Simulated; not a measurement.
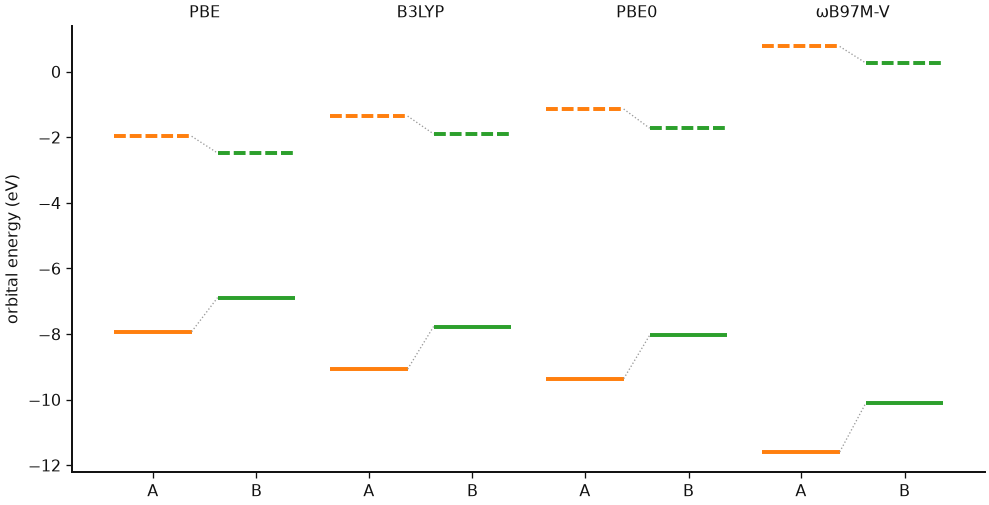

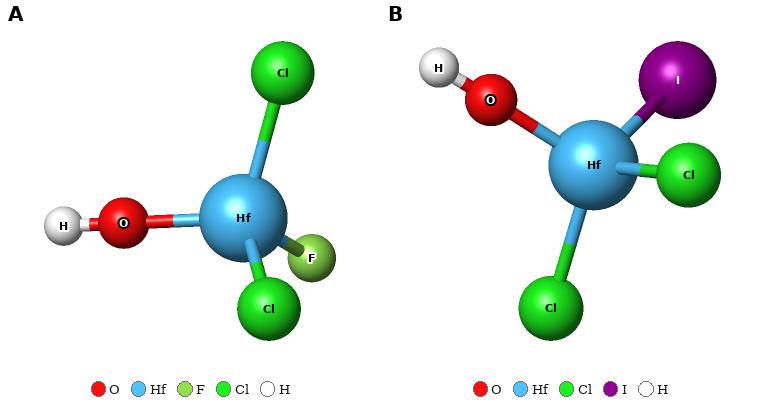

One change: A, HfHOCl₂F (SMILES [OH][Hf]([F])([Cl])[Cl]), becomes B, HfHOICl₂ (SMILES [OH][Hf]([Cl])([Cl])[I]). F on Hf is replaced by I. HOMO (solid) and LUMO (dashed) computed in def2-TZVPP at PBE0-D4/def2-TZVP geometries, both minima by their frequencies, gas phase. Empty levels above zero depend strongly on the basis.

**What does the change do to HOMO and LUMO?**

PBE: the HOMO rises by 1.04 eV, the LUMO falls by 0.51 eV, and the separation goes from 5.96 to 4.41 eV. B3LYP: the HOMO rises by 1.30 eV, the LUMO falls by 0.55 eV, and the separation goes from 7.71 to 5.87 eV. PBE0: the HOMO rises by 1.32 eV, the LUMO falls by 0.58 eV, and the separation goes from 8.22 to 6.32 eV. ωB97M-V: the HOMO rises by 1.48 eV, the LUMO falls by 0.50 eV, and the separation goes from 12.36 to 10.38 eV.

**Do the functionals agree on the effect?**

They agree on the direction for both levels; the HOMO shift lies between 1.04 and 1.48 eV and the LUMO shift between −0.58 and −0.50 eV, while the separations themselves differ by up to 6.4 eV between functionals.

Known limits of this run: core potentials past krypton; spin-orbit coupling is left out, and with I and Hf it can shift these values.
